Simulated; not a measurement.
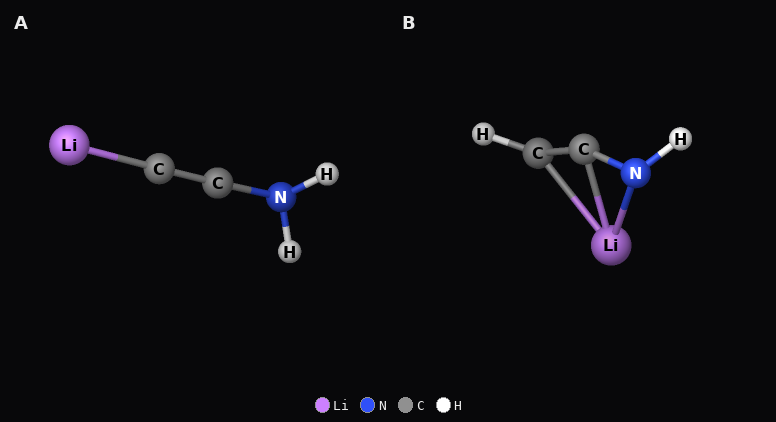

2 stationary structures of one formula. Geometries: PBE0-D4/def2-TZVP. Electronic energies: r2SCAN-D4/def2-TZVPP, without zero-point energy. No frequency run is at hand to confirm each as a minimum.

**Rank them by energy, lowest first.**

B is lowest (C1); A lies 0.881 eV above it.

Give E(B) − E(A) in eV at these levels too: B3LYP-D4/def2-TZVPP; PBE-D4/def2-TZVPP; ωB97M-V/def2-TZVPP; RHF-CCSD(T) (frozen core)/def2-TZVPP; PBE0-D4/def2-TZVP; PBE0-D4/def2-TZVPP; r2SCAN-D4/def2-TZVPP.

```
                               level  E(B) − E(A) (eV)
                 B3LYP-D4/def2-TZVPP            −0.761
                   PBE-D4/def2-TZVPP            −0.890
                  ωB97M-V/def2-TZVPP            −0.670
RHF-CCSD(T) (frozen core)/def2-TZVPP            −0.662
                   PBE0-D4/def2-TZVP            −0.792
                  PBE0-D4/def2-TZVPP            −0.785
                r2SCAN-D4/def2-TZVPP            −0.881
```

Cost: 14 timed runs behind this (inputs of 6 atoms) took 1.1 to 16 s of wall time each (median 2.5 s), on 2 threads of Arm Neoverse V2. The hosts were shared, and the program was a development build.
